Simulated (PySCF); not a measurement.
# Run report: WH2O2, single-point calculation

The run: single-point calculation of WH2O2, multiplicity 5. Method and program: UKS-based PBE0, W def2-TZVP with ECP60, O def2-TZVP, H def2-TZVP; non-relativistic Hamiltonian with a scalar-relativistic core potential; density fitting (PySCF 2.14.0).

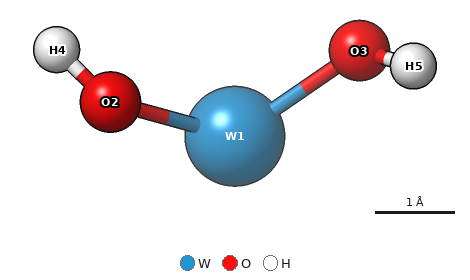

The input geometry (ball-and-stick view, seen at a tilt; atoms are numbered from 1 in the order of the input). Sticks mark near contacts. Bond lengths as drawn: H–O 0.96 Å and O–W 2.00 Å.

### Input
```python
from pyscf import gto, scf, dft
mol = gto.M(atom='''
W      0.000000     0.000000     0.000000
O      1.638300     0.000000     1.147200
O     -1.638300     0.000000     1.147200
H      2.143800    -0.735400     1.501100
H     -2.143800     0.735400     1.501100''',
    basis={'W': 'def2-TZVP', 'O': 'def2-TZVP', 'H': 'def2-TZVP'},
    ecp={'W': 'def2-TZVP'},
    charge=0, spin=4)
mf = dft.UKS(mol, xc='PBE0')
mf.grids.atom_grid = (50, 194)
aux = {'W': 'def2-universal-JKFIT', 'O': 'def2-universal-JKFIT', 'H': 'def2-universal-JKFIT'}
mf = mf.density_fit(auxbasis=aux)
mf.conv_tol = 1e-08
mf.diis_space = 10
mf.max_cycle = 60
mf.init_guess = 'minao'
mf.verbose = 4
mf.kernel()
```

The script is an equivalent of the set-up of the self-consistent field. The run itself was carried out by a driver, which started from the orbitals of the step before it where there was one and computed the further properties.

Machine: 4 threads of Arm Neoverse V2, 24 GiB of memory available, shared host.

Launched with:
```bash
OMP_NUM_THREADS=4 python axn.py task.json out
```

### Output
```
init E= -199.422193707729
  alpha nocc = 18  HOMO = -0.263658171277998  LUMO = -0.218148644277345
  beta  nocc = 14  HOMO = -0.582942097505433  LUMO = -0.290313329756111
cycle= 1 E= -218.260274278529  delta_E= -18.8  |g|= 0.944  |ddm|= 5.14
  alpha nocc = 18  HOMO = -0.0796479980794054  LUMO = 0.00362350611797879
  beta  nocc = 14  HOMO = -0.112192990413398  LUMO = -0.100928295029378
cycle= 2 E= -213.996394375537  delta_E= 4.26  |g|= 3.09  |ddm|= 2.24
  alpha nocc = 18  HOMO = -0.135658410644542  LUMO = 0.0356300685987477
  beta  nocc = 14  HOMO = -0.282930550877872  LUMO = -0.0462688519825285
  HOMO = -0.135658410645  LUMO = -0.0462688519825  gap/eV = 2.43241
cycle= 3 E= -218.565310307951  delta_E= -4.57  |g|= 0.258  |ddm|= 1.97
  alpha nocc = 18  HOMO = -0.238015810279385  LUMO = -0.0514385462800847
  beta  nocc = 14  HOMO = -0.325812213301361  LUMO = -0.105634990493414
  HOMO = -0.238015810279  LUMO = -0.105634990493  gap/eV = 3.60227
cycle= 4 E= -218.596392127843  delta_E= -0.0311  |g|= 0.127  |ddm|= 0.51
  alpha nocc = 18  HOMO = -0.206350891808524  LUMO = -0.0158926604592621
  beta  nocc = 14  HOMO = -0.310142273127962  LUMO = -0.0758811423480097
  HOMO = -0.206350891809  LUMO = -0.075881142348  gap/eV = 3.55026
cycle= 5 E= -218.605054779792  delta_E= -0.00866  |g|= 0.0308  |ddm|= 0.158
  alpha nocc = 18  HOMO = -0.207184772258262  LUMO = -0.0156145264169254
  beta  nocc = 14  HOMO = -0.31634646523263  LUMO = -0.0742103043640725
  HOMO = -0.207184772258  LUMO = -0.0742103043641  gap/eV = 3.61842
cycle= 6 E= -218.605483009816  delta_E= -0.000428  |g|= 0.00848  |ddm|= 0.024
  alpha nocc = 18  HOMO = -0.207392436593707  LUMO = -0.0154209752083554
  beta  nocc = 14  HOMO = -0.318663256649025  LUMO = -0.0736684387025761
  HOMO = -0.207392436594  LUMO = -0.0736684387026  gap/eV = 3.63882
cycle= 7 E= -218.605542088419  delta_E= -5.91e-05  |g|= 0.00292  |ddm|= 0.015
  alpha nocc = 18  HOMO = -0.207575081579287  LUMO = -0.0154519067712957
  beta  nocc = 14  HOMO = -0.319320596847554  LUMO = -0.0736990942850468
  HOMO = -0.207575081579  LUMO = -0.073699094285  gap/eV = 3.64295
cycle= 8 E= -218.605553564529  delta_E= -1.15e-05  |g|= 0.00087  |ddm|= 0.00799
  alpha nocc = 18  HOMO = -0.207692299910126  LUMO = -0.0155467841950444
  beta  nocc = 14  HOMO = -0.319651549748382  LUMO = -0.0737488303844991
  HOMO = -0.20769229991  LUMO = -0.0737488303845  gap/eV = 3.64479
cycle= 9 E= -218.605555514165  delta_E= -1.95e-06  |g|= 0.000239  |ddm|= 0.00383
  alpha nocc = 18  HOMO = -0.207649689834303  LUMO = -0.0155214690849102
  beta  nocc = 14  HOMO = -0.319756713356078  LUMO = -0.0737132997739991
  HOMO = -0.207649689834  LUMO = -0.073713299774  gap/eV = 3.64459
cycle= 10 E= -218.605555734993  delta_E= -2.21e-07  |g|= 6.05e-05  |ddm|= 0.00146
  alpha nocc = 18  HOMO = -0.207644535164597  LUMO = -0.0155219568040392
  beta  nocc = 14  HOMO = -0.31978245896455  LUMO = -0.0737104584285149
  HOMO = -0.207644535165  LUMO = -0.0737104584285  gap/eV = 3.64453
cycle= 11 E= -218.605555742722  delta_E= -7.73e-09  |g|= 1.54e-05  |ddm|= 0.000231
  alpha nocc = 18  HOMO = -0.207640150808217  LUMO = -0.0155181602310352
  beta  nocc = 14  HOMO = -0.319782415732998  LUMO = -0.0737076414116409
  HOMO = -0.207640150808  LUMO = -0.0737076414116  gap/eV = 3.64449
```

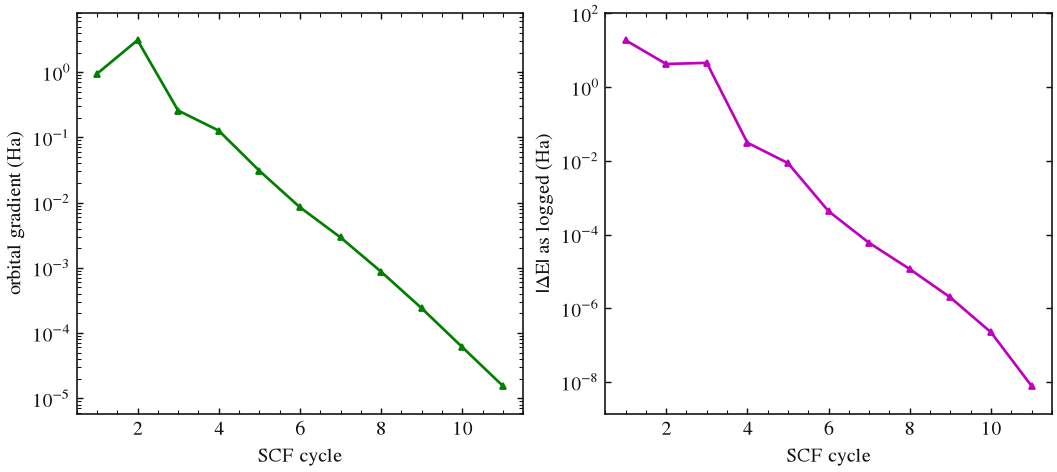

Convergence of the self-consistent field: orbital gradient and size of the energy change against the SCF cycle. The residual comes down, with one marked jump up, by a factor of about 3, at step 2.

```
Extra cycle  E= -218.605555743071  delta_E= -3.49e-10  |g|= 1.45e-05  |ddm|= 4.61e-05
converged SCF energy = -218.605555743071  <S^2> = 6.012235  2S+1 = 5.0048916
```

### Key numbers

| quantity | value |
| --- | --- |
| outcome | converged |
| SCF energy | −218.605556 hartree |
| wall time | 10 s (CPU time 33 s) |
| peak memory | 0.6 GiB |
